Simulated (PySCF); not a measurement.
# C4H7Ga: NMR shifts at several levels of theory

How much do the NMR shifts of C4H7Ga (`CC#C[CH2][GaH2]`) depend on the level of theory, and what does each level cost?

The runs use PySCF 2.14.0, with density-fitted response routines of our own; the level of theory stands in each step. All values are computed, except where a source is named. Atoms are numbered from 0 throughout.

1 further run of the same task is left out (for a known fault of the program).

## Step 1: Starting geometry

12 atoms, charge 0, multiplicity 1; geometry from: PBE0-D3(BJ)/def2-SVP.

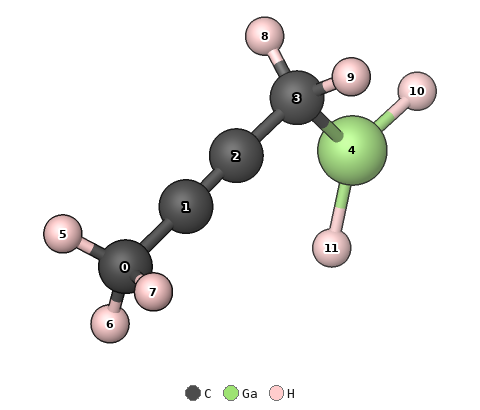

As it starts; carbon dark grey, gallium green, hydrogen pink, atoms numbered.

## Step 2: Nuclear shieldings: PBE0/6-31G*

What the job is given:

```
{"job": {"kind": "nmr", "xc": "PBE0", "basis": "6-31G*", "pop": true}, "charge": 0, "multiplicity": 1}
C     -2.602437    -0.506750     0.325953
C     -1.257500     0.007260     0.118699
C     -0.141314     0.451127    -0.060057
C      1.211053     0.929371    -0.250410
Ga     2.613243    -0.350140     0.345857
H     -3.229562    -0.361228    -0.568172
H     -2.594244    -1.584627     0.555074
H     -3.098993     0.006243     1.164991
H      1.415268     1.161886    -1.311530
H      1.388005     1.874463     0.295383
H      4.119948     0.061194     0.133794
H      2.216440    -1.717130     1.006229
```

Level: GIAO PBE0/6-31G* NMR shielding, non-relativistic, gas phase.

Launch:

```sh
> OMP_NUM_THREADS=1 python probes_run.py task.json out
```

This one command runs all jobs of the session in turn.

The program printed:

```text
coarse grid: 45440 points
cycle   1  E = -2080.6128437554  dE = -1.035e-01  |g| = 5.710e-01  |ddm| = 3.300e+00
cycle   2  E = -2080.6033771135  dE =  9.467e-03  |g| = 6.716e-01  |ddm| = 1.095e+00
cycle   3  E = -2080.6733803586  dE = -7.000e-02  |g| = 5.098e-02  |ddm| = 6.003e-01
cycle   4  E = -2080.6736144709  dE = -2.341e-04  |g| = 2.927e-02  |ddm| = 6.811e-02
cycle   5  E = -2080.6737813550  dE = -1.669e-04  |g| = 1.531e-02  |ddm| = 3.697e-02
cycle   6  E = -2080.6738383769  dE = -5.702e-05  |g| = 2.363e-03  |ddm| = 1.453e-02
cycle   7  E = -2080.6738398363  dE = -1.459e-06  |g| = 1.507e-04  |ddm| = 3.856e-03
final grid: 95728 points
cycle   8  E = -2080.6738926385  dE = -6.158e-09  |g| = 1.753e-04  |ddm| = 1.245e-03
cycle   9  E = -2080.6738926231  dE =  1.538e-08  |g| = 3.037e-04  |ddm| = 4.602e-04
cycle  10  E = -2080.6738926455  dE = -2.236e-08  |g| = 6.215e-05  |ddm| = 2.957e-04
cycle  11  E = -2080.6738926465  dE = -9.709e-10  |g| = 4.111e-06  |ddm| = 5.842e-05
converged SCF energy = -2080.6738926465

GIAO shielding tensors (ppm)
atom      isotropic    diamagn.    paramagn.     s11        s22        s33       span
  0 C      188.528     253.195     -64.667    181.268    181.762    202.553     21.284
  1 C      126.365     261.261    -134.896     47.914     60.450    270.731    222.818
  2 C      120.976     257.035    -136.059     37.429     49.966    275.534    238.105
  3 C      180.493     248.189     -67.696    162.544    187.650    191.285     28.741
  4 Ga    1354.818    2641.009   -1286.191   1172.423   1335.240   1556.791    384.368
  5 H       30.414      28.967       1.447     25.789     28.801     36.651     10.862
  6 H       30.336      30.037       0.299     25.559     28.974     36.475     10.916
  7 H       30.413      28.920       1.492     25.878     28.797     36.562     10.683
  8 H       30.506      28.780       1.727     25.294     29.789     36.436     11.142
  9 H       30.576      28.501       2.075     25.376     29.817     36.535     11.160
 10 H       24.860      27.512      -2.652     18.836     21.004     34.739     15.903
 11 H       24.779      28.265      -3.485     19.552     20.975     33.810     14.258
```

Wall time 9.6 s (1 thread of Arm Neoverse V2, shared host); peak memory 0.54 GiB.

The references, computed at this level on geometries of the same kind, shield at (ppm): ¹H TMS 31.96, ¹³C TMS 194.1, ⁷¹Ga GaH4- 1880. Their shielding less the atom's gives the shift. The references are single molecules in the gas phase. Shifts against hydride references such as AlH4− lie on their own scale. Atoms listed in one row are averaged.

| atoms | environment | σ (ppm) | δ (ppm) |
| --- | --- | --- | --- |
| C2 | alkyne carbon | 121.0 | 73.2 |
| C1 | alkyne carbon | 126.4 | 67.8 |
| C3 | propargylic sp3 CH2 bonded to Ga | 180.5 | 13.6 |
| C0 | propargylic methyl carbon | 188.5 | 5.6 |
| H10, H11 | hydrogen on a Ga bonded to C | 24.82 | 7.14 |
| H5, H6, H7 | hydrogen on a propargylic methyl carbon | 30.39 | 1.58 |
| H8, H9 | hydrogen on a propargylic sp3 CH2 bonded to Ga | 30.54 | 1.42 |
| Ga4 | Ga bonded to C, 2 H | 1355 | 525 |

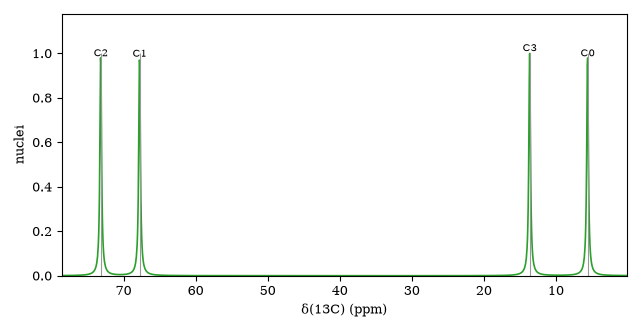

¹³C lines at the computed shifts, without couplings. Lines are broadened to a width of 0.27 ppm (Lorentzian).

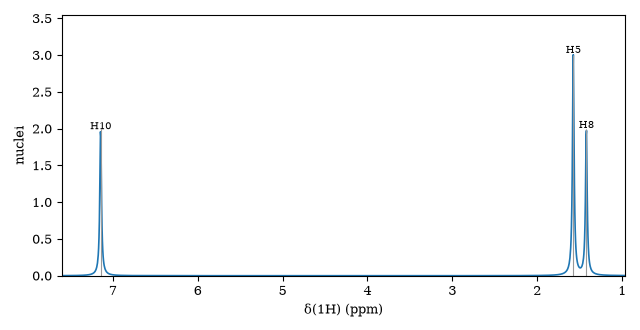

¹H lines at the computed shifts, without couplings. Lines are broadened to a width of 0.02 ppm (Lorentzian).

The run also stored atomic charges by several schemes (e):

| atoms | Mulliken | IAO | Hirshfeld | ESP fit |
| --- | --- | --- | --- | --- |
| C0 | -0.65 | -0.43 | -0.08 | -0.45 |
| C1 | 0.01 | -0.08 | -0.08 | -0.05 |
| C2 | 0.11 | -0.06 | -0.09 | -0.08 |
| C3 | -0.64 | -0.56 | -0.16 | -0.33 |
| Ga4 | 0.04 | 0.57 | 0.40 | 0.63 |

Hirshfeld charges:

| atom | value (e) |
| --- | --- |
| C0 | -0.08 |
| C1 | -0.08 |
| C2 | -0.09 |
| C3 | -0.16 |
| Ga4 | 0.40 |
| H5 | 0.05 |
| H6 | 0.05 |
| H7 | 0.05 |
| H8 | 0.05 |
| H9 | 0.05 |
| H10 | -0.13 |
| H11 | -0.12 |

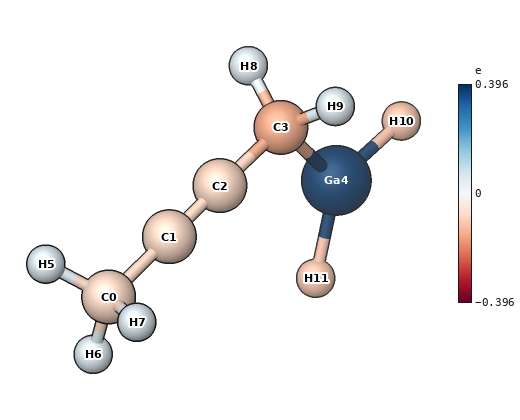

Hirshfeld charges, as colours on the atoms.

Mayer bond orders: C0–C1 1.04, C1–C2 2.64, C2–C3 0.98, C3–Ga4 0.96.

## Step 3: Nuclear shieldings: PBE0/def2-SVP

Settings changed since step 2:

```diff
@@ -1,2 +1,2 @@
-{"job": {"kind": "nmr", "xc": "PBE0", "basis": "6-31G*", "pop": true}, "charge": 0, "multiplicity": 1}
+{"job": {"kind": "nmr", "xc": "PBE0", "basis": "def2-SVP", "pop": true}, "charge": 0, "multiplicity": 1}
 C     -2.602437    -0.506750     0.325953
```

Level: GIAO PBE0/def2-SVP NMR shielding, non-relativistic, gas phase.

The program printed:

```text
coarse grid: 45440 points
cycle   1  E = -2080.5454962101  dE = -1.519e-01  |g| = 5.422e-01  |ddm| = 3.685e+00
cycle   2  E = -2080.5365467303  dE =  8.949e-03  |g| = 6.266e-01  |ddm| = 1.046e+00
cycle   3  E = -2080.6009660067  dE = -6.442e-02  |g| = 4.405e-02  |ddm| = 5.712e-01
cycle   4  E = -2080.6011279252  dE = -1.619e-04  |g| = 2.644e-02  |ddm| = 5.703e-02
cycle   5  E = -2080.6012677663  dE = -1.398e-04  |g| = 1.364e-02  |ddm| = 3.413e-02
cycle   6  E = -2080.6013129502  dE = -4.518e-05  |g| = 2.491e-03  |ddm| = 1.354e-02
cycle   7  E = -2080.6013145663  dE = -1.616e-06  |g| = 1.595e-04  |ddm| = 3.429e-03
final grid: 95728 points
cycle   8  E = -2080.6013336403  dE = -5.092e-09  |g| = 1.875e-04  |ddm| = 1.354e-03
cycle   9  E = -2080.6013336253  dE =  1.492e-08  |g| = 3.098e-04  |ddm| = 4.862e-04
cycle  10  E = -2080.6013336485  dE = -2.319e-08  |g| = 6.815e-05  |ddm| = 3.057e-04
cycle  11  E = -2080.6013336498  dE = -1.248e-09  |g| = 4.688e-06  |ddm| = 6.705e-05
cycle  12  E = -2080.6013336498  dE =  4.547e-13  |g| = 1.305e-06  |ddm| = 6.415e-06
converged SCF energy = -2080.6013336498

GIAO shielding tensors (ppm)
atom      isotropic    diamagn.    paramagn.     s11        s22        s33       span
  0 C      189.339     249.925     -60.586    181.887    182.593    203.537     21.650
  1 C      121.131     265.927    -144.796     40.752     53.801    268.840    228.088
  2 C      116.690     262.065    -145.375     31.445     44.631    273.994    242.549
  3 C      183.218     249.425     -66.207    165.381    189.684    194.588     29.207
  4 Ga    1269.899    2636.510   -1366.611   1087.662   1199.738   1522.297    434.635
  5 H       29.716      28.279       1.437     24.779     27.849     36.519     11.740
  6 H       29.672      30.026      -0.354     24.581     28.142     36.294     11.713
  7 H       29.720      28.213       1.507     24.881     27.869     36.409     11.528
  8 H       29.782      28.893       0.889     24.283     29.053     36.011     11.728
  9 H       29.852      28.354       1.498     24.360     29.085     36.112     11.752
 10 H       24.805      27.345      -2.540     19.324     21.013     34.077     14.753
 11 H       24.773      28.185      -3.411     20.069     21.086     33.165     13.096
```

Wall time 11 s (1 thread of Arm Neoverse V2, shared host); peak memory 0.68 GiB.

Key values: δ C2 77.0, C1 72.6, C3 10.5, C0 4.4, H10 6.55, H5 1.64 ppm (means over like atoms).

## Step 4: NMR shieldings: PBE0/def2-TZVP

Settings changed since step 3:

```diff
@@ -1,2 +1,2 @@
-{"job": {"kind": "nmr", "xc": "PBE0", "basis": "def2-SVP", "pop": true}, "charge": 0, "multiplicity": 1}
+{"job": {"kind": "nmr", "xc": "PBE0", "basis": "def2-TZVP", "pop": true}, "charge": 0, "multiplicity": 1}
 C     -2.602437    -0.506750     0.325953
```

Method: GIAO PBE0/def2-TZVP NMR shielding, non-relativistic, gas phase.

The program printed:

```text
coarse grid: 45440 points
cycle   1  E = -2080.9336057125  dE = -1.006e-01  |g| = 7.958e-01  |ddm| = 2.955e+00
cycle   2  E = -2080.8967197258  dE =  3.689e-02  |g| = 1.021e+00  |ddm| = 1.747e+00
cycle   3  E = -2081.0146248737  dE = -1.179e-01  |g| = 4.584e-02  |ddm| = 9.028e-01
cycle   4  E = -2081.0147911219  dE = -1.662e-04  |g| = 2.886e-02  |ddm| = 7.439e-02
cycle   5  E = -2081.0149437425  dE = -1.526e-04  |g| = 1.539e-02  |ddm| = 3.453e-02
cycle   6  E = -2081.0149988646  dE = -5.512e-05  |g| = 3.318e-03  |ddm| = 1.233e-02
cycle   7  E = -2081.0150016491  dE = -2.785e-06  |g| = 3.114e-04  |ddm| = 5.192e-03
final grid: 95728 points
cycle   8  E = -2081.0150034534  dE = -3.844e-09  |g| = 3.832e-04  |ddm| = 9.093e-03
cycle   9  E = -2081.0150033838  dE =  6.955e-08  |g| = 6.512e-04  |ddm| = 1.040e-03
cycle  10  E = -2081.0150034880  dE = -1.041e-07  |g| = 1.410e-04  |ddm| = 5.051e-04
cycle  11  E = -2081.0150034931  dE = -5.067e-09  |g| = 6.105e-06  |ddm| = 1.248e-04
cycle  12  E = -2081.0150034931  dE = -4.093e-12  |g| = 1.263e-06  |ddm| = 1.462e-05
converged SCF energy = -2081.0150034931

GIAO shielding tensors (ppm)
atom      isotropic    diamagn.    paramagn.     s11        s22        s33       span
  0 C      181.979     234.785     -52.807    173.789    174.424    197.723     23.934
  1 C      109.027     269.190    -160.163     22.561     38.503    266.018    243.456
  2 C      104.321     266.578    -162.257     10.832     27.649    274.480    263.648
  3 C      175.140     234.803     -59.663    156.421    181.018    187.981     31.560
  4 Ga    1149.838    2640.122   -1490.284    935.526   1086.229   1427.758    492.231
  5 H       29.680      27.458       2.222     24.764     27.924     36.353     11.589
  6 H       29.625      27.688       1.937     24.567     28.182     36.126     11.559
  7 H       29.681      27.528       2.153     24.886     27.925     36.231     11.346
  8 H       29.751      27.571       2.180     24.297     29.300     35.657     11.360
  9 H       29.825      27.510       2.315     24.368     29.340     35.768     11.400
 10 H       24.922      27.580      -2.658     19.582     21.090     34.093     14.511
 11 H       24.918      27.612      -2.694     20.357     21.378     33.020     12.662
```

Run time: 27 s. Hardware: 1 thread of Arm Neoverse V2, shared host; peak memory 0.98 GiB.

Key values: δ C2 82.3, C1 77.6, C3 11.5, C0 4.7, H10 6.56, H5 1.82 ppm (means over like atoms).

## Step 5: NMR shieldings: PBE0/cc-pVDZ

Settings changed since step 4:

```diff
@@ -1,2 +1,2 @@
-{"job": {"kind": "nmr", "xc": "PBE0", "basis": "def2-TZVP", "pop": true}, "charge": 0, "multiplicity": 1}
+{"job": {"kind": "nmr", "xc": "PBE0", "basis": "cc-pVDZ", "pop": true}, "charge": 0, "multiplicity": 1}
 C     -2.602437    -0.506750     0.325953
```

With the program's defaults for keys left out, this is: GIAO PBE0/cc-pVDZ NMR shielding, non-relativistic, gas phase.

The program printed:

```text
coarse grid: 45440 points
cycle   1  E = -2080.8888589524  dE = -7.563e-02  |g| = 3.817e-01  |ddm| = 6.828e+00
cycle   2  E = -2080.8939677502  dE = -5.109e-03  |g| = 3.564e-01  |ddm| = 1.933e+00
cycle   3  E = -2080.9321997526  dE = -3.823e-02  |g| = 4.030e-02  |ddm| = 9.618e-01
cycle   4  E = -2080.9324212722  dE = -2.215e-04  |g| = 3.196e-02  |ddm| = 1.139e-01
cycle   5  E = -2080.9326689092  dE = -2.476e-04  |g| = 9.752e-03  |ddm| = 5.378e-02
cycle   6  E = -2080.9326914315  dE = -2.252e-05  |g| = 2.127e-03  |ddm| = 1.667e-02
cycle   7  E = -2080.9326925474  dE = -1.116e-06  |g| = 3.128e-04  |ddm| = 4.322e-03
final grid: 95728 points
cycle   8  E = -2080.9327221585  dE = -4.334e-09  |g| = 3.405e-04  |ddm| = 2.668e-03
cycle   9  E = -2080.9327221364  dE =  2.215e-08  |g| = 4.545e-04  |ddm| = 1.367e-03
cycle  10  E = -2080.9327221856  dE = -4.920e-08  |g| = 1.199e-04  |ddm| = 7.446e-04
cycle  11  E = -2080.9327221893  dE = -3.676e-09  |g| = 1.201e-05  |ddm| = 1.718e-04
cycle  12  E = -2080.9327221893  dE = -3.911e-11  |g| = 1.370e-06  |ddm| = 3.001e-05
converged SCF energy = -2080.9327221893

GIAO shielding tensors (ppm)
atom      isotropic    diamagn.    paramagn.     s11        s22        s33       span
  0 C      191.342     254.108     -62.766    183.678    184.283    206.064     22.387
  1 C      123.372     263.108    -139.736     43.893     57.059    269.165    225.271
  2 C      119.344     258.203    -138.860     34.544     48.474    275.013    240.469
  3 C      183.885     250.599     -66.715    166.129    189.146    196.379     30.249
  4 Ga    1350.878    2638.407   -1287.529   1150.827   1290.533   1611.274    460.447
  5 H       29.628      28.386       1.242     24.761     27.853     36.270     11.508
  6 H       29.580      30.428      -0.848     24.587     28.119     36.033     11.446
  7 H       29.632      28.251       1.381     24.872     27.861     36.162     11.290
  8 H       29.577      28.748       0.830     24.173     28.975     35.583     11.410
  9 H       29.646      28.129       1.517     24.247     29.005     35.686     11.439
 10 H       24.659      27.588      -2.929     19.070     20.845     34.062     14.992
 11 H       24.645      28.587      -3.942     19.846     20.985     33.105     13.259
```

Run time: 12 s. Hardware: 1 thread of Arm Neoverse V2, shared host; peak memory 0.67 GiB.

This run: δ C2 77.4, C1 73.4, C3 12.9, C0 5.4, H10 6.64, H8 1.68 ppm (means over like atoms).

(Continued in part 2 of 2.)
